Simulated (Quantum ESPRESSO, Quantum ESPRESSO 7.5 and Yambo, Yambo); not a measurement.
# CdCl2 (1T monolayer): Bethe-Salpeter spectra with Yambo

How far does the k mesh set the exciton binding of CdCl2 (1T monolayer)?

Main program and level: Quantum ESPRESSO 7.5 and Yambo 5.3.0; PBE and many-body steps on it, plane waves.

**1. The structure**

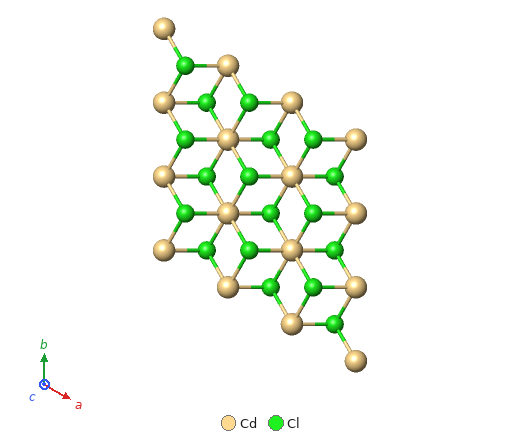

The starting structure, seen from above (cadmium orange, chlorine green). 3×3×1 cells are drawn. Some periodic images of atoms are drawn too.

The cell holds 3 atoms: 1 Cd and 2 Cl. Its edges and angles: a = 3.905 Å, b = 3.905 Å, c = 15.000 Å, α = 90.0°, β = 90.0°, γ = 120.0°. Vacuum lies along c.

The structure was relaxed with PBE. The runs that relaxed it are not among those shown.

**2. Empty states on the mesh, 6×6×1 mesh, 110 bands**

This step: Quantum ESPRESSO 7.5; DFT, PBE, plane waves, norm-conserving pseudopotentials.

The sums over transitions need many empty states on a uniform mesh; this step solves for them.

Contents of pw.in:

```
&control
  calculation = 'nscf'
  prefix = 'x'
  outdir = 'o'
  pseudo_dir = 'pseudo'
/
&system
  ibrav = 0
  nat = 3
  ntyp = 2
  ecutwfc = 94.0
  nbnd = 110
  force_symmorphic = .true.
/
&electrons
  conv_thr = 1e-9
  electron_maxstep = 80
  diago_full_acc = .true.
  diago_thr_init = 5e-6
/
ATOMIC_SPECIES
  Cd 112.41 Cd.upf
  Cl 35.45 Cl.upf
CELL_PARAMETERS angstrom
  3.9047437876 0.0000000001 0.0000000000
  -1.9523718939 3.3816073153 0.0000000000
  0.0000000000 0.0000000000 15.0000000000
ATOMIC_POSITIONS crystal
  Cd 0.0000000000 0.0000000000 0.5000000000
  Cl 0.3333333333 0.6666666667 0.5957661243
  Cl 0.6666666667 0.3333333333 0.4042338757
K_POINTS automatic
  6 6 1 0 0 0
```

Run with:

```sh
$ OMP_NUM_THREADS=1 mpirun -n 4 pw.x -nk 4 -in pw.in > pw.out
```

Output:

```text
Program PWSCF v.7.5 starts

     This program is part of the open-source Quantum ESPRESSO suite
     for quantum simulation of materials; please cite
         "P. Giannozzi et al., J. Phys.:Condens. Matter 21 395502 (2009);
         "P. Giannozzi et al., J. Phys.:Condens. Matter 29 465901 (2017);
         "P. Giannozzi et al., J. Chem. Phys. 152 154105 (2020);
     in publications or presentations arising from this work. More details at

     Atomic positions and unit cell read from directory:
     o/x.save/

     Message from routine setup:
[...]
k =-0.0000 0.3849 0.0000 ( 20584 PWs)   bands (ev):

[...]
29.1266  29.4080  29.7317  30.1730  30.2587  30.3329  30.6864  30.9871
    31.3834  31.5522  31.8097  31.8983  32.2057  32.3682  32.5222  32.9461
    33.0687  33.1140  33.5591  33.6542  34.0123  34.2295

          k = 0.0000-0.5774 0.0000 ( 20568 PWs)   bands (ev):

     [... further k-points ...]

     highest occupied, lowest unoccupied level (ev):    -3.5903    0.3131

     XML data file, pseudopotentials, collected wavefunctions

=------------------------------------------------------------------------------=
   JOB DONE.
=------------------------------------------------------------------------------=
```

The job ended after 56 s (4 MPI ranks of Arm Neoverse V1, shared host; peak memory 1.1 GiB).

Numbers from this step:

* gap: 3.903 eV
* k of the valence top: 0, 0, 0
* k of the conduction bottom: 0, 0, 0
* least direct gap: 3.903 eV
* k points computed: 7
* lowest point of the top converged band, above the valence top: 37.53 eV

On this mesh the gap is 3.903 eV.

The density comes from a self-consistent run that is not shown.

**3. Conversion and set-up**

This step: Yambo 5.3.0; conversion and set-up on PBE, plane waves, norm-conserving pseudopotentials.

The states are converted to the many-body program's format and the q mesh is built.

Run with:

```sh
$ (cd o/x.save; p2y > p2y.log; mv SAVE ../..); yambo > setup.log
```

Output:

```text
 Yambo, version 5.3.0

 [02] CORE Variables Setup
 =========================

  [02.01] Unit cells
  ==================

  Cell kind             :  HCP
  Atoms in the cell     :  Cd  Cl
  number of Cd atoms    :  1
  number of Cl atoms    :  2

  List of atomic masses
  Mass of Cd    :  112.4100
  Mass of Cl    :  35.45000

  List of atomic coordinates    : [cc]
  Cd1       :   0.00000   0.00000  14.17295  order 1
  Cl1       : -0.49493E-09   4.2602       16.888      order 2
  Cl2       :   3.68945   2.13010  11.45837  order 3

[...]
BZ  Q-points                                      :   36

 K/Q-points units:
 rlu = crystal or reduced units; cc = cartesian coordinates; iku = interal k-units

 Q [1]          [rlu]:  0.000000  0.000000  0.000000
 Q [2]          [rlu]: -0.19982E-16  0.16667       0.0000
 Q [3]          [rlu]: -0.39965E-16  0.33333       0.0000
 Q [4]          [rlu]:  0.59947E-16 -0.50000       0.0000
 Q [5]          [rlu]:  0.166667  0.166667  0.000000
 Q [6]          [rlu]:  0.166667  0.333333  0.000000
 Q [7]          [rlu]:  0.333333  0.333333  0.000000

  [03.01] X indexes
  =================

   [03.01.01] Sigma indexes
   ========================

 [06] Game Over & Game summary
```

**4. Screening and self-energy, 6×6×1 mesh, 110 bands, screening to 129.3 eV**

Now the one-shot GW correction: screening in the RPA, then the self-energy of the levels asked for.

This step: G0W0 on PBE, plane waves, norm-conserving pseudopotentials.

Contents of gw1.in:

```
HF_and_locXC
gw0
dyson
ppa
em1d
rim_cut
rim_w
RandQpts= 3000000
RandGvec= 100 RL
CUTGeo= "slab z"
RandGvecW= 9 RL
EXXRLvcs= 94 Ry
VXCRLvcs= 376 Ry
Chimod= "HARTREE"
% BndsRnXp
 1 | 110 |
%
NGsBlkXp= 9.5 Ry
% LongDrXp
 1 | 1 | 0 |
%
% GbndRnge
 1 | 110 |
%
DysSolver= "n"
ExtendOut
PPAPntXp= 27.21138 eV
% QPkrange
 1 | 7 | 12 | 20 |
%
```

Run with:

```sh
$ OMP_NUM_THREADS=1 mpirun -n 4 yambo -F gw1.in -J gw1 -C gw1 > gw1.log
```

Output:

```text
 Yambo, version 5.3.0

 [02] CORE Variables Setup
 =========================

  [... cell, symmetries and grids as in the set-up ...]

  [02.05] Energies & Occupations
  ==============================

  [X] === General ===
  [X] Electronic Temperature                        :  0.000000  0.000000 [eV K]
  [X] Bosonic    Temperature                        :  0.000000  0.000000 [eV K]
  [X] Finite Temperature mode                       : no
  [X] El. density                                   :  0.17166E+24 [cm-3]
[...]
Sc bands terminator                              : no
  Sx RL components                                 :  20607

  QP @ state[ 1 ] K range                          :   1   7
  QP @ state[ 1 ] b range                          :  12  20
  GF energies kind                                 : Perdew, Burke & Ernzerhof(X)+Perdew, Burke & Ernzerhof(C)
  GF WF`s kind                                     : Perdew, Burke & Ernzerhof(X)+Perdew, Burke & Ernzerhof(C)
  Xs energies kind                                 : Perdew, Burke & Ernzerhof(X)+Perdew, Burke & Ernzerhof(C)
  Xs WF`s kind                                     : Perdew, Burke & Ernzerhof(X)+Perdew, Burke & Ernzerhof(C)

 [14] Game Over & Game summary
```

Numbers from this step:

```yaml
g0w0_gap_on_the_mesh: 6.792 eV
starting_gap_on_the_mesh: 3.903 eV
k_of_the_valence_top: 0, 0, 0
k_of_the_conduction_bottom: 0, 0, 0
least_direct_g0w0_gap_on_the_computed_points: 6.792 eV
```

The gap on the mesh goes from 3.90 eV to 6.79 eV, a correction of +2.89 eV.

The gap opens by 2.889 eV; the next steps shift the empty bands rigidly by 2.889 eV.

**5. Excitons**

Optical absorption needs the electron-hole interaction, solved here in a basis of vertical transitions on the mesh.

This step: Bethe-Salpeter equation on PBE with a scissors shift, plane waves, norm-conserving pseudopotentials.

Contents of bse2.in:

```
optics
bss
bse
em1s
dipoles
rim_cut
rim_w
RandQpts= 3000000
RandGvec= 100 RL
CUTGeo= "slab z"
RandGvecW= 9 RL
Chimod= "HARTREE"
BSKmod= "SEX"
BSEmod= "resonant"
BSSmod= "d"
BSENGexx= 30 Ry
BSENGBlk= 6 Ry
% BSEQptR
 1 | 1 |
%
% BSEBands
 12 | 20 |
%
% BEnRange
 0 | 12 | eV
%
% BDmRange
 0.1 | 0.1 | eV
%
BEnSteps= 121
% BLongDir
 1 | 0 | 0 |
%
% BndsRnXs
 1 | 60 |
%
NGsBlkXs= 6 Ry
% LongDrXs
 1 | 1 | 0 |
%
% KfnQP_E
 2.889 | 1.0 | 1.0 |
%
WRbsWF
```

Run with:

```sh
$ OMP_NUM_THREADS=1 mpirun -n 4 yambo -F bse2.in -J bse2 -C bse2 > bse2.log
```

Output:

```text
 Yambo, version 5.3.0

 [02] CORE Variables Setup
 =========================

  [... cell, symmetries and grids as in the set-up ...]

  [02.05] Energies & Occupations
  ==============================

  [X] === General ===
  [X] Electronic Temperature                        :  0.000000  0.000000 [eV K]
  [X] Bosonic    Temperature                        :  0.000000  0.000000 [eV K]
  [X] Finite Temperature mode                       : no
  [X] El. density                                   :  0.17166E+24 [cm-3]
  [X] Fermi Level                                   : -3.590324 [eV]

  [X] === Gaps and Widths ===
  [X] Conduction Band Min                           :  3.903396 [eV]
  [X] Valence Band Max                              :  0.000000 [eV]
  [X] Filled Bands                                  :  17
  [X] Empty Bands                                   :   18  110
  [X] Direct Gap                                    :  3.903396 [eV]
  [X] Direct Gap localized at k                     :  1
  [X] Indirect Gap                                  :  3.903396 [eV]
  [X] Indirect Gap between kpts                     :  1  1
  [X] Last valence band width                       :  0.214934 [eV]
  [X] 1st conduction band width                     :  1.400817 [eV]

 [03] Transferred momenta grid and indexing
 ==========================================

 [BZ sampling] Q-grid is User defined and/or read from the database

 IBZ Q-points                                      :   7
 BZ  Q-points                                      :   36

 K/Q-points units:
 rlu = crystal or reduced units; cc = cartesian coordinates; iku = interal k-units

 Q [1]          [rlu]:  0.000000  0.000000  0.000000
 Q [2]          [rlu]: -0.19982E-16  0.16667       0.0000
 Q [3]          [rlu]: -0.39965E-16  0.33333       0.0000
 Q [4]          [rlu]:  0.59947E-16 -0.50000       0.0000
 Q [5]          [rlu]:  0.166667  0.166667  0.000000
 Q [6]          [rlu]:  0.166667  0.333333  0.000000
 Q [7]          [rlu]:  0.333333  0.333333  0.000000

  [03.01] X + BSE indexes
  =======================

   [03.01.01] Sigma indexes
   ========================

 [04] Coloumb potential Random Integration (RIM)
 ===============================================

 Performing RIM of v_slab

  [04.01] RIM initialization
  ==========================

  * Diagonal components only detected *

  8 x (sBL volume)        :  0.041240 [a.u.]
  sBZ random points       :  3000000
  Points outside the sBZ  :  24000829
  RL volume               :  0.185582 [a.u.]
  Integrated volume       :  0.185576 [a.u.]

  [04.02] RIM integrals
  =====================

  Gamma point sphere radius             :  0.038478 [a.u.]
  Points outside the sphere             :  2398884
  [Int_sBZ(q=0) 1/q^2]*(Vol_sBZ)^(-1/3) =:  7.481087
                                 should be <:  7.795600

  Summary of Coulomb integrals for non-metallic bands |Q|[au] RIM/Bare

  Q [1] 0.100000E-4 0.959655 * Q [2] 0.163873 0.993951
  Q [5] 0.283836 1.023601 * Q [3] 0.327745 1.022738
  Q [6] 0.433566 1.017396 * Q [4] 0.491618 1.014567
  Q [7] 0.567672 1.011260
  Non-periodic chartesian directions : none
  Optical renormalization            :  28.34589 [au]
  Polarizability dimension           : length

 [05] Coloumb potential CutOffslab
 =================================

 Cut directionsZ
 Slab Cutoff:Z
 Symmetry test passed : yes

 [WARNING] [Xs] User bands 1-60 break level degeneracy

 [06] External/Internal QP corrections
 =====================================

 [QP_apply] Action to be applied: USER defined scissor

  [06.01]  QP corrections report
  ==============================

  [K+QP] === General ===
  [K+QP] Electronic Temperature                     :  0.000000  0.000000 [eV K]
  [K+QP] Bosonic    Temperature                     :  0.000000  0.000000 [eV K]
  [K+QP] Finite Temperature mode                    : no
  [K+QP] El. density                                :  0.17166E+24 [cm-3]
  [K+QP] Fermi Level                                :  0.000000 [eV]

[...]
[WARNING] [r,Vnl^pseudo] included in position and velocity dipoles.

  [WARNING] In case H contains other non local terms, these are neglected

 [08] Static Dielectric Matrix
 =============================

 [WR./bse2//ndb.em1s]------------------------------------------------------------
  Brillouin Zone Q/K grids (IBZ/BZ)                :    7   36    7   36
  RL vectors                                       :  24237 [WF]
  Coulomb cutoff potential                         : slab z
  Electronic Temperature                           :  0.000000 [K]
  Bosonic    Temperature                           :  0.000000 [K]
  Static diel. fun.  energies                      : Perdew, Burke & Ernzerhof(X)+Perdew, Burke & Ernzerhof(C)
  wavefunctions                                    : Perdew, Burke & Ernzerhof(X)+Perdew, Burke & Ernzerhof(C)
  Global Gauge                                     : length
  X matrix size                                    :   329
  X band range                                     :    1   60
  X e/h energy range                               : -1.000000 -1.000000 [eV]
  X Time ordering                                  : T
  X Hxc Kernel                                     : HARTREE
  X Drude frequency                                :  0.000000  0.000000
  X poles                                          :  100.0000 [o/o]
  RL vectors in the sum                            :  24237
  [r,Vnl] included                                 : yes
  Field direction                                  :  0.707107E-5  0.707107E-5   0.00000
  BZ energy Double Grid                            : no
  BZ energy DbGd points                            : 0
  BZ Q point size factor                           : -1.000000
  X Optical Averaged directions                    : none

 [09] Bethe Salpeter Equation driver
 ===================================

 [WARNING] Coulomb cutoff at q=0. Default/Suggested Lkind= bar

  [09.01] Bethe Salpeter Equation @q1
  ===================================

   [09.01.01] Transition pre-analysis @q1
   ======================================

   [09.01.02] Transition Groups build-up @q1
   =========================================

   [BSK] Transition groups (total):  14
   [BSK] Size (resonant):   648
   [BSK]         (total):   648
   [BSK] N. of matrices :  1

   [09.01.03] Loading Dipoles @q1
   ==============================

   [09.01.04] Independent Particles properties @q1
   ===============================================

   Optical renormalization       :  28.34589 [a.u.]
   Polarizability dimension      : length

   ==========================================================

   [BSE] Exchange components :   3721
   [BSE] Correlation components :   329  1513

    [09.01.05.01] RIM-W interpolation
    =================================

    [WARNING] RIM-W works only for 2D semiconductors with slab cutoff
    Found compatible q grid: 2D
    q_min[ 1 ]:  0.16667      0.13143E-11   0.0000     [rlu]
     0.166667  0.083333  0.000000 [iku]
    q_min[ 2 ]:  0.19982E-16  0.16667       0.0000     [rlu]
    -0.49286E-11  0.16667       0.0000     [iku]
    G-vectors :   9
    G-vectors loaded:   61
    Number of interpolated frequencies:  1

    Evaluating coefficients q = 0

    [09.01.05.02] RIM-W integrals
    =============================

    8 x (sBL volume)        :  0.041240 [a.u.]
    sBZ random points       :  3000000
    Points outside the sBZ  :  24000829
    RL volume               :  0.185582 [a.u.]
    Integrated volume       :  0.185576 [a.u.]

    [09.01.05.03] RIM integrals
    ===========================

    Comparison between head Wc = W - v averages: < Wc > [au] RIM-W/RIM

     < -Wc [Q = 1] > 0.147996E-1 0.853898E-5 * < -Wc [Q = 2] > 0.003550 0.003422
     < -Wc [Q = 3] > 0.733733E-3 0.722477E-3 * < -Wc [Q = 4] > 0.260800E-3 0.258258E-3
     < -Wc [Q = 5] > 0.001043 0.001026 * < -Wc [Q = 6] > 0.365905E-3 0.362577E-3
     < -Wc [Q = 7] > 0.181227E-3 0.180468E-3

    Comparison between head Wc = W - v averages: < Wc > [au] RIM-W/RIM

     < -Wc [G = 1,G`=0] > 0.147996E-1 0.853898E-5 * < -Wc [G = 2,G`=0] >-0.001302 0.000000
     < -Wc [G = 3,G`=0] >-0.001302 0.000000 * < -Wc [G = 4,G`=0] > 0.203226E-4  0.00000
     < -Wc [G = 5,G`=0] > 0.203281E-4  0.00000 * < -Wc [G = 6,G`=0] > 0.783009E-4  0.00000
     < -Wc [G = 7,G`=0] > 0.782955E-4  0.00000 * < -Wc [G = 8,G`=0] >-0.203154E-4  0.00000
     < -Wc [G = 9,G`=0] >-0.203150E-4  0.00000

    [09.01.05.04] Screened interaction header I/O
    =============================================

    [09.01.05.05] Main kernel loop
    ==============================

    [09.01.05.06] Wave-Function Phases
    ==================================

    [BSE] WF phases found       :  76.45503 [o/o]

   [09.01.06] BSE solver(s) @q1
   ============================

   [09.01.07] Diago Solver @q1
   ===========================

 [12] Game Over & Game summary
```

Numbers from this step:

| Quantity | Value |
| --- | --- |
| transitions in the window | 648 |
| direct gap of the transition levels | 6.792 eV |
| lowest state | 5.005 eV |
| first strong exciton (over a fiftieth of the strongest listed) | 5.445 eV |
| binding of the lowest state below the direct gap | 1.788 eV |

The lowest state lies at 5.005 eV, 1.788 eV under the direct gap.

Lines within 3 meV are set at the lowest of them, and the highest group, which the list may cut short, is left out; lines within 3 meV are set at the lowest of them, and the highest group, which the list may cut short, is left out. Lines of the exciton spectrum (strongest = 100):

| position (eV) | lines merged | strength, relative |
| --- | --- | --- |
| 5.005 | 2 | 0.0 |
| 5.438 | 2 | 0.0 |
| 5.445 | 2 | 100 |
| 5.580 | 1 | 0.0 |
| 5.697 | 2 | 0.0 |
| 5.708 | 1 | 0.0 |
| 5.788 | 1 | 0.0 |
| 5.929 | 2 | 6.3 |
| 5.984 | 1 | 0.0 |
| 6.018 | 2 | 0.0 |
| 6.030 | 2 | 1.3 |
| 6.082 | 1 | 0.0 |
| 6.112 | 1 | 0.0 |

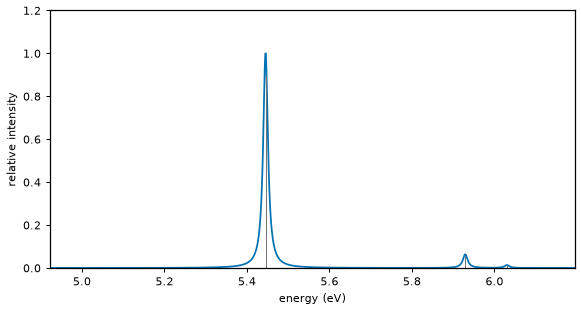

The exciton spectrum, broadened with Lorentzians of width 0.014 eV; bars mark the lines.

The Im polarisability of the sheet has structure finer than the step of the table below, so its rows give means over 0.5 eV, whole bins alone (the curve runs from 0 to 12 eV). Peaks (eV: height): BSE 5.40: 9.86, 6.50: 7.94, 6.90: 4.79, 7.50: 4.08, 8.10: 7.71; no electron-hole interaction 7.30: 2.34, 8.10: 4.43, 8.90: 5.56, 10.10: 8.97, 10.90: 4.39.

Sheet polarisability (bohr); field along x; broadening 0.1 eV; transition window only. Limits: finite bands, cutoff and mesh; d shell near the gap, gap tends to lie low; no spin-orbit coupling; exciton not shown settled in the k mesh. Table of Im polarisability of the sheet by photon energy; means over each step:

| photon energy (eV) | BSE | no electron-hole interaction |
| --- | --- | --- |
| 0.5 | 0.0132 | 0.00635 |
| 1.0 | 0.0158 | 0.00714 |
| 1.5 | 0.0193 | 0.00809 |
| 2.0 | 0.0240 | 0.00925 |
| 2.5 | 0.0310 | 0.0107 |
| 3.0 | 0.0419 | 0.0125 |
| 3.5 | 0.0605 | 0.0149 |
| 4.0 | 0.0980 | 0.0180 |
| 4.5 | 0.201 | 0.0224 |
| 5.0 | 0.961 | 0.0288 |
| 5.5 | 5.61 | 0.0389 |
| 6.0 | 2.16 | 0.0574 |
| 6.5 | 5.25 | 0.104 |
| 7.0 | 3.99 | 0.553 |
| 7.5 | 3.23 | 1.21 |
| 8.0 | 4.24 | 2.37 |
| 8.5 | 1.31 | 2.35 |
| 9.0 | 0.551 | 4.59 |
| 9.5 | 0.940 | 4.27 |
| 10.0 | 0.765 | 6.36 |
| 10.5 | 1.12 | 2.08 |
| 11.0 | 0.626 | 3.15 |
| 11.5 | 0.539 | 1.23 |

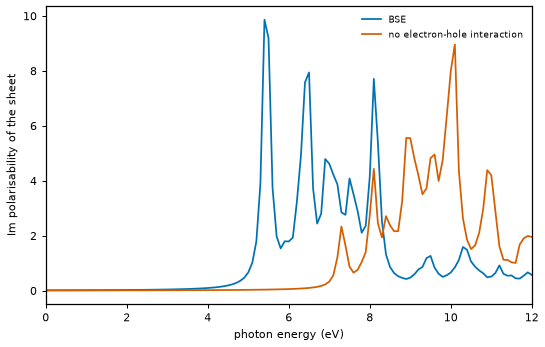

Im polarisability of the sheet, plotted against photon energy.

(Continued in part 2 of 4.)

[Paths, hosts, dates, memory and timing lines, banners, echoed tables and standing remarks are left out of the program output.]

[Logs are printed without paths, hosts, clocks, repeated set-up lines and the standing remarks that a program may print on its own settings, such as how far it seeks lower states.]

[Runs of the session that timed out or met a known fault of the program may be left out.]

[Hosts, paths, dates, database ids (printed as entryN), source tags and the programs' standing remarks are cut or masked in the printed files.]
